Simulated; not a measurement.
**UCAM-B3LYP/cc-pVTZ run of CN (SMILES [C]#N)**

Aim: the electronic atomisation energy of CN at UCAM-B3LYP/cc-pVTZ, from 3 runs. 

Program for the calculation: unnamed code.

**1. The molecule**

The species is CN (2 atoms), typed as a doublet with charge 0. SMILES: `[C]#N`. Geometry: relaxed at PBE0-D4/def2-TZVP.

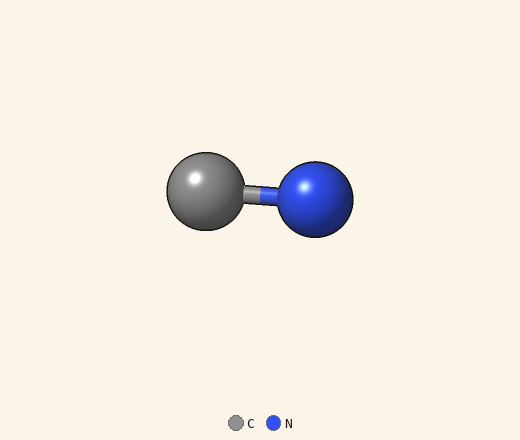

Viewed from a chosen angle; carbon grey, nitrogen blue.

**2. The energy at UCAM-B3LYP/cc-pVTZ**

Contents of input.yaml:

```yaml
crystal:
  periodic: [false, false, false]
  atoms:
    - {symbol: C, position_ang: [0.495600, -0.160400, 0.255200]}
    - {symbol: "N", position_ang: [-0.495600, 0.160400, -0.255200]}
basis:
  gaussian:
    orbitals: cc-pVTZ
magnetization:
  spin_polarized: true
  initial_magnetization: 1
hamiltonian:
  xc: {name: CAM-B3LYP}
accuracy: high
output:
  orbitals: {seedname: orbitals}
```

Started as:

```sh
$ dft run input.yaml --threads 1 --pin off --max-ram 3480MiB --events-out events.jsonl --progress --plain --runs-dir runs
```

Output:

```text
Warning: RAYON_NUM_THREADS=1 ignored (pool sized by the plan → 1); use --threads N
Functional definition: CAM-B3LYP
  name "CAM-B3LYP"
  parameter alpha = 0.19
  parameter beta = 0.46
  parameter omega = 0.33/bohr
  parameter ac = 0.81
  exchange = (1 - alpha - beta)*b88_x + beta*b88_x_sr(omega) + alpha*exact_x + beta*exact_x_lr(omega)
  correlation = (1 - ac)*vwn5_c + ac*lyp_c
857 factors; integrals over basis functions are off by at most 3.0e-9 eV
188 factors; integrals over basis functions are off by at most 1.8e-9 eV
mean field evaluation 1: about -2519.7147 eV, gradient 2.7e1 eV
mean field evaluation 2: about -2510.7674 eV, gradient 5.3e1 eV
mean field evaluation 4: about -2522.3819 eV, gradient 9.1e-1 eV
mean field evaluation 8: about -2522.4104 eV, gradient 1.3e-1 eV
mean field evaluation 16: about -2522.4113 eV, gradient 6.1e-5 eV
mean field -2522.41130542 eV, -92.6969057224 hartree, gradient 4.2e-8 eV, S^2 0.761268; 1 other end points of the search recorded, 0 dependent functions left out
reference -2522.41131726 eV, -92.6969061574 hartree; 7, 6 occupied and 53, 54 virtual orbitals, 857 factors
Total energy: -2522.41131726 eV, -92.6969061574 hartree
```

Run time: 2.4 s. Hardware: 1 thread of Arm Neoverse V1, shared host; peak memory 0.13 GiB.

**3. The C atom**

Contents of molecule.yaml:

```yaml
crystal:
  periodic: [false, false, false]
  atoms:
    - {symbol: C, position_ang: [0.000000, 0.000000, 0.000000]}
basis:
  gaussian:
    orbitals: cc-pVTZ
total_charge: 0
magnetization:
  spin_polarized: true
  initial_magnetization: 2
hamiltonian:
  xc: {name: CAM-B3LYP}
accuracy: high
```

Run the same way, it converges to -37.83611 Eh (log not shown).

**4. The N atom**

Contents of molecule.yaml:

```yaml
crystal:
  periodic: [false, false, false]
  atoms:
    - symbol: N
      position_ang: [0.000000, 0.000000, 0.000000]
basis:
  gaussian: {orbitals: cc-pVTZ}
magnetization: {spin_polarized: true, initial_magnetization: 3}
accuracy: high
hamiltonian: {xc: {name: CAM-B3LYP}}
```

Run the same way, it converges to -54.58038 Eh (log not shown).

**5. Outcome**

Level: UCAM-B3LYP/cc-pVTZ.

| quantity | value |
| --- | --- |
| molecule: total energy | -92.69691 Eh |
| molecule: HOMO energy (highest over α and β) | -12.28 eV |
| molecule: LUMO energy (lowest over α and β) | -5.37 eV |
| molecule: ⟨S²⟩ | 0.761 |
| C atom: total energy | -37.83611 Eh |
| C atom: ⟨S²⟩ | 2.003 |
| N atom: total energy | -54.58038 Eh |
| N atom: ⟨S²⟩ | 3.753 |
| electronic atomisation energy | 7.630 eV |

**Reading.** Taking the molecule apart into free atoms costs 7.63 eV (176 kcal/mol), before zero-point energy and without spin-orbit coupling.
